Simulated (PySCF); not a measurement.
# BP2H5O (SMILES OB(P)P): HF/aug-pc-1

What is the vertical ionisation energy of BP2H5O at HF/aug-pc-1? Input form: a Python script.

Program for the calculation: PySCF 2.14.0.

**1. Starting point**

BP2H5O has 9 atoms, charge 0, and is taken as a singlet. SMILES: `OB(P)P`. Geometry: relaxed at GFN2-xTB. This is one conformer, not always the lowest.

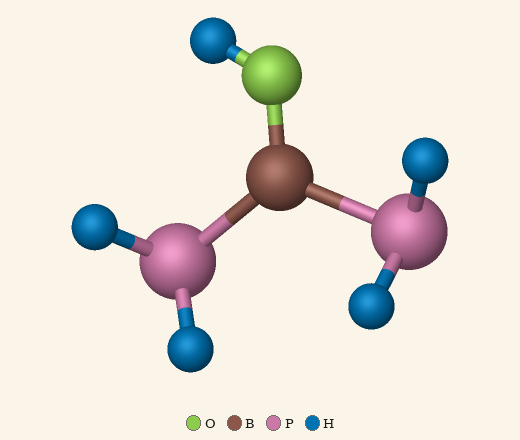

Viewed from a chosen angle; oxygen green, boron brown, phosphorus pink, hydrogen blue.

**2. A single-point energy at HF/aug-pc-1**

The input, job.py:

```python
# OB(P)P
from pyscf import gto

molecule = gto.M(
    atom='''
O   -0.539270   1.137550  -1.099550
B   -0.119010   0.079930  -0.412410
P    1.748660  -0.303270  -0.591160
P   -1.339000  -1.133200   0.458870
H   -1.475300   1.342520  -1.158290
H    2.164230   1.009620  -0.665680
H    2.042660  -0.425790   0.753850
H   -1.977010  -0.176360   1.229080
H   -0.505950  -1.531000   1.485270
''',
    verbose=4,
    max_memory=1860,
    basis='aug-pc-1',
)

mf = molecule.RHF()
mf.conv_tol = 1e-10
mf.kernel()
if not mf.converged:
    mf = mf.newton().run(mf.mo_coeff, mf.mo_occ)

e_tot = mf.e_tot
print('E(%s) = %.9f' % ('HF', e_tot))
```

The run is started by

```console
$ OMP_NUM_THREADS=1 python job.py
```

Output:

```text
PySCF version 2.14.0

[INPUT] num. atoms = 9
[INPUT] num. electrons = 48
[INPUT] charge = 0
[INPUT] spin (= nelec alpha-beta = 2S) = 0
[INPUT] symmetry False subgroup None
[INPUT] Mole.unit = angstrom
[INPUT] Symbol           X                Y                Z      unit          X                Y                Z       unit  Magmom
[INPUT]  1 O     -0.539270000000   1.137550000000  -1.099550000000 AA   -1.019072607194   2.149657952999  -2.077848360266 Bohr   0.0
[INPUT]  2 B     -0.119010000000   0.079930000000  -0.412410000000 AA   -0.224896306084   0.151045809136  -0.779341951032 Bohr   0.0
[INPUT]  3 P      1.748660000000  -0.303270000000  -0.591160000000 AA    3.304488484982  -0.573097241797  -1.117130495798 Bohr   0.0
[INPUT]  4 P     -1.339000000000  -1.133200000000   0.458870000000 AA   -2.530343280793  -2.141437644357   0.867138626779 Bohr   0.0
[INPUT]  5 H     -1.475300000000   1.342520000000  -1.158290000000 AA   -2.787912951571   2.536995116751  -2.188850872822 Bohr   0.0
[INPUT]  6 H      2.164230000000   1.009620000000  -0.665680000000 AA    4.089801970567   1.907905289883  -1.257952886600 Bohr   0.0
[INPUT]  7 H      2.042660000000  -0.425790000000   0.753850000000 AA    3.860067965604  -0.804626486579   1.424570039003 Bohr   0.0
[INPUT]  8 H     -1.977010000000  -0.176360000000   1.229080000000 AA   -3.736007445526  -0.333272099328   2.322624585180 Bohr   0.0
[INPUT]  9 H     -0.505950000000  -1.531000000000   1.485270000000 AA   -0.956106932724  -2.893170696709   2.806753521033 Bohr   0.0

nuclear repulsion = 191.031635897622
number of shells = 22
number of NR pGTOs = 219
number of NR cGTOs = 145
basis = aug-pc-1
ecp = {}

******** <class 'pyscf.scf.hf.RHF'> ********
method = RHF
initial guess = minao
damping factor = 0
level_shift factor = 0
DIIS = <class 'pyscf.scf.diis.CDIIS'>
diis_start_cycle = 1
diis_space = 8
diis_damp = 0
SCF conv_tol = 1e-10
SCF conv_tol_grad = None
SCF max_cycles = 50
direct_scf = True
direct_scf_tol = 1e-13
Set gradient conv threshold to 1e-05
Initial guess from minao.
init E= -784.31197649834
  HOMO = -0.24335657209776  LUMO = 0.0167719235158428  gap/eV = 7.07846
cycle= 1 E= -783.866160108076  delta_E= 0.446  |g|= 0.474  |ddm|=  3.4
  HOMO = -0.349743606648937  LUMO = 0.0205709620469978  gap/eV = 10.07677
cycle= 2 E= -783.924348666964  delta_E= -0.0582  |g|= 0.253  |ddm|= 0.866
  HOMO = -0.344155115985034  LUMO = 0.0231674694364541  gap/eV = 9.99536
cycle= 3 E= -783.938095672044  delta_E= -0.0137  |g|= 0.0621  |ddm|= 0.348
  HOMO = -0.345644365910229  LUMO = 0.0245356177808889  gap/eV = 10.07311
cycle= 4 E= -783.939945377869  delta_E= -0.00185  |g|= 0.014  |ddm|= 0.138
  HOMO = -0.347149405687365  LUMO = 0.0240399022343682  gap/eV = 10.10058
cycle= 5 E= -783.940086085295  delta_E= -0.000141  |g|= 0.00433  |ddm|= 0.0422
  HOMO = -0.347368793768942  LUMO = 0.0240968378027091  gap/eV = 10.10809
cycle= 6 E= -783.94010269874  delta_E= -1.66e-05  |g|= 0.00139  |ddm|= 0.0195
  HOMO = -0.347544879196975  LUMO = 0.0240850838877682  gap/eV = 10.11257
cycle= 7 E= -783.940104344908  delta_E= -1.65e-06  |g|= 0.000354  |ddm|= 0.00541
  HOMO = -0.347535117905622  LUMO = 0.0240808478299224  gap/eV = 10.11219
cycle= 8 E= -783.940104465613  delta_E= -1.21e-07  |g|= 9.33e-05  |ddm|= 0.00183
  HOMO = -0.347548456453745  LUMO = 0.0240815971905075  gap/eV = 10.11257
cycle= 9 E= -783.940104473268  delta_E= -7.66e-09  |g|= 2.63e-05  |ddm|= 0.000406
  HOMO = -0.347544527387478  LUMO = 0.0240814662114959  gap/eV = 10.11246
cycle= 10 E= -783.940104473865  delta_E= -5.97e-10  |g|= 6.72e-06  |ddm|= 0.000113
  HOMO = -0.34754537971105  LUMO = 0.0240813892065592  gap/eV = 10.11248
cycle= 11 E= -783.940104473903  delta_E= -3.82e-11  |g|= 2.14e-06  |ddm|= 2.64e-05
  HOMO = -0.347545168351235  LUMO = 0.024081391197929  gap/eV = 10.11247
Extra cycle  E= -783.940104473903  delta_E= -2.27e-13  |g|= 1.08e-06  |ddm|= 7.3e-06
converged SCF energy = -783.940104473903
E(HF) = -783.940104474
```

It took 7.5 s on 1 thread of Arm Neoverse V1, shared host; peak memory 0.55 GiB.

**3. The doublet cation at the same level**

The input, input.py:

```python
from pyscf import gto, scf

mol = gto.Mole()
mol.atom = [
    ('O', (-0.539270, 1.137550, -1.099550)),
    ('B', (-0.119010, 0.079930, -0.412410)),
    ('P', (1.748660, -0.303270, -0.591160)),
    ('P', (-1.339000, -1.133200, 0.458870)),
    ('H', (-1.475300, 1.342520, -1.158290)),
    ('H', (2.164230, 1.009620, -0.665680)),
    ('H', (2.042660, -0.425790, 0.753850)),
    ('H', (-1.977010, -0.176360, 1.229080)),
    ('H', (-0.505950, -1.531000, 1.485270)),
]
mol.max_memory = 1860
mol.spin = 1
mol.charge = 1
mol.verbose = 4
mol.basis = 'aug-pc-1'
mol.build()

myscf = scf.UHF(mol)
myscf.conv_tol = 1e-10
myscf.kernel()
if not myscf.converged:
    myscf = myscf.newton().run(myscf.mo_coeff, myscf.mo_occ)

e_tot = myscf.e_tot
print('E = %.10f Eh' % e_tot)
```

The run is started by

```console
$ OMP_NUM_THREADS=1 python input.py
```

Output:

```text
PySCF version 2.14.0

[INPUT] num. atoms = 9
[INPUT] num. electrons = 47
[INPUT] charge = 1
[INPUT] spin (= nelec alpha-beta = 2S) = 1
[INPUT] symmetry False subgroup None
[INPUT] Mole.unit = angstrom
[INPUT] Symbol           X                Y                Z      unit          X                Y                Z       unit  Magmom
[INPUT]  1 O     -0.539270000000   1.137550000000  -1.099550000000 AA   -1.019072607194   2.149657952999  -2.077848360266 Bohr   0.0
[INPUT]  2 B     -0.119010000000   0.079930000000  -0.412410000000 AA   -0.224896306084   0.151045809136  -0.779341951032 Bohr   0.0
[INPUT]  3 P      1.748660000000  -0.303270000000  -0.591160000000 AA    3.304488484982  -0.573097241797  -1.117130495798 Bohr   0.0
[INPUT]  4 P     -1.339000000000  -1.133200000000   0.458870000000 AA   -2.530343280793  -2.141437644357   0.867138626779 Bohr   0.0
[INPUT]  5 H     -1.475300000000   1.342520000000  -1.158290000000 AA   -2.787912951571   2.536995116751  -2.188850872822 Bohr   0.0
[INPUT]  6 H      2.164230000000   1.009620000000  -0.665680000000 AA    4.089801970567   1.907905289883  -1.257952886600 Bohr   0.0
[INPUT]  7 H      2.042660000000  -0.425790000000   0.753850000000 AA    3.860067965604  -0.804626486579   1.424570039003 Bohr   0.0
[INPUT]  8 H     -1.977010000000  -0.176360000000   1.229080000000 AA   -3.736007445526  -0.333272099328   2.322624585180 Bohr   0.0
[INPUT]  9 H     -0.505950000000  -1.531000000000   1.485270000000 AA   -0.956106932724  -2.893170696709   2.806753521033 Bohr   0.0

nuclear repulsion = 191.031635897622
number of shells = 22
number of NR pGTOs = 219
number of NR cGTOs = 145
basis = aug-pc-1
ecp = {}

******** <class 'pyscf.scf.uhf.UHF'> ********
method = UHF
initial guess = minao
damping factor = 0
level_shift factor = 0
DIIS = <class 'pyscf.scf.diis.CDIIS'>
diis_start_cycle = 1
diis_space = 8
diis_damp = 0
SCF conv_tol = 1e-10
SCF conv_tol_grad = None
SCF max_cycles = 50
direct_scf = True
direct_scf_tol = 1e-13
number electrons alpha = 24  beta = 23
Set gradient conv threshold to 1e-05
init E= -784.311976498339
[... the frontier-level lines of each cycle are left out ...]

cycle= 1 E= -783.512944893735  delta_E= 0.799  |g|= 0.389  |ddm|= 2.39
cycle= 2 E= -783.60122637632  delta_E= -0.0883  |g|= 0.213  |ddm|= 0.86
cycle= 3 E= -783.622481266373  delta_E= -0.0213  |g|= 0.0575  |ddm|= 0.325
cycle= 4 E= -783.625901370184  delta_E= -0.00342  |g|= 0.0204  |ddm|= 0.201
cycle= 5 E= -783.626823075035  delta_E= -0.000922  |g|= 0.0117  |ddm|= 0.126
cycle= 6 E= -783.627275608277  delta_E= -0.000453  |g|= 0.0069  |ddm|= 0.0941
cycle= 7 E= -783.627530142037  delta_E= -0.000255  |g|= 0.00472  |ddm|= 0.0723
cycle= 8 E= -783.627696282494  delta_E= -0.000166  |g|= 0.00387  |ddm|= 0.0479
cycle= 9 E= -783.627797486389  delta_E= -0.000101  |g|= 0.00374  |ddm|= 0.028
cycle= 10 E= -783.627929724815  delta_E= -0.000132  |g|= 0.00386  |ddm|= 0.0372
[... cycles 11 to 40 left out ...]
cycle= 41 E= -783.626328828247  delta_E= 0.000747  |g|= 0.00563  |ddm|= 0.375
cycle= 42 E= -783.626290645324  delta_E= 3.82e-05  |g|= 0.00736  |ddm|= 0.031
cycle= 43 E= -783.626343325355  delta_E= -5.27e-05  |g|= 0.00715  |ddm|= 0.0307
cycle= 44 E= -783.626388505871  delta_E= -4.52e-05  |g|= 0.00636  |ddm|= 0.0145
cycle= 45 E= -783.626420378677  delta_E= -3.19e-05  |g|= 0.00605  |ddm|= 0.0143
cycle= 46 E= -783.626403254788  delta_E= 1.71e-05  |g|= 0.00613  |ddm|= 0.0093
cycle= 47 E= -783.62672182553  delta_E= -0.000319  |g|= 0.00388  |ddm|= 0.16
cycle= 48 E= -783.626089741779  delta_E= 0.000632  |g|= 0.0072  |ddm|= 0.336
cycle= 49 E= -783.626845530767  delta_E= -0.000756  |g|= 0.00286  |ddm|= 0.383
cycle= 50 E= -783.62724780826  delta_E= -0.000402  |g|= 0.00421  |ddm|= 0.198
SCF not converged.
SCF energy = -783.62724780826 after 50 cycles  <S^2> = 0.85478182  2S+1 = 2.102172

******** <class 'pyscf.soscf.newton_ah.SecondOrderUHF'> ********
method = SecondOrderUHF
initial guess = minao
damping factor = 0
level_shift factor = 0
DIIS = <class 'pyscf.scf.diis.CDIIS'>
diis_start_cycle = 1
diis_space = 8
diis_damp = 0
SCF conv_tol = 1e-10
SCF conv_tol_grad = None
SCF max_cycles = 50
direct_scf = True
direct_scf_tol = 1e-13
number electrons alpha = 24  beta = 23
******** <class 'pyscf.scf.uhf.UHF'> Newton solver flags ********
SCF tol = 1e-10
conv_tol_grad = None
max. SCF cycles = 50
direct_scf = True
direct_scf_tol = 1e-13
max_cycle_inner = 12
max_stepsize = 0.05
ah_start_tol = 1e+09
ah_level_shift = 0
ah_conv_tol = 1e-12
ah_lindep = 1e-14
ah_start_cycle = 1
ah_max_cycle = 40
ah_grad_trust_region = 2.5
kf_interval = 4
kf_trust_region = 5
canonicalization = True
Set conv_tol_grad to 1e-05
Initial guess E= -783.62724780826  |g|= 0.00420669
macro= 0  E= -783.628479468421  delta_E= -0.00123166  |g|= 0.00935609  3 KF 16 JK
macro= 1  E= -783.62995712585  delta_E= -0.00147766  |g|= 2.46227e-05  5 KF 20 JK
macro= 2  E= -783.629957126722  delta_E= -8.71296e-10  |g|= 8.65335e-06  1 KF 7 JK
macro= 3  E= -783.629957126711  delta_E= 1.09139e-11  |g|= 2.6455e-06  1 KF 2 JK
Canonicalize SCF orbitals
macro X = 4  E=-783.629957126711  |g|= 2.6455e-06  total 11 KF 50 JK
converged SCF energy = -783.629957126711  <S^2> = 0.78892848  2S+1 = 2.0385568
E = -783.6299571267 Eh
```

Run time: 61 s. Hardware: 1 thread of Arm Neoverse V1, shared host; peak memory 0.54 GiB.

**4. What came out**

At HF/aug-pc-1:

| quantity | value |
| --- | --- |
| singlet BP2H5O: total energy | -783.94010 Eh |
| singlet BP2H5O: dipole moment | 2.15 D |
| singlet BP2H5O: HOMO energy | -9.46 eV |
| singlet BP2H5O: LUMO energy | 0.66 eV |
| singlet BP2H5O: HOMO–LUMO gap | 10.11 eV |
| doublet cation: total energy | -783.62996 Eh |
| doublet cation: HOMO energy (highest over α and β) | -14.62 eV |
| doublet cation: LUMO energy (lowest over α and β) | -7.36 eV |
| doublet cation: ⟨S²⟩ | 0.789 |
| vertical ionisation energy (to the doublet cation) | 8.440 eV |

What this shows: The vertical ionisation energy comes to 8.44 eV (195 kcal/mol). The negative HOMO energy of the first species, 9.46 eV, lies 1.02 eV above that difference. Mulliken charges (singlet BP2H5O) run from -1.01 on P4 to +1.36 on B2; in a basis this large or diffuse they mean little.
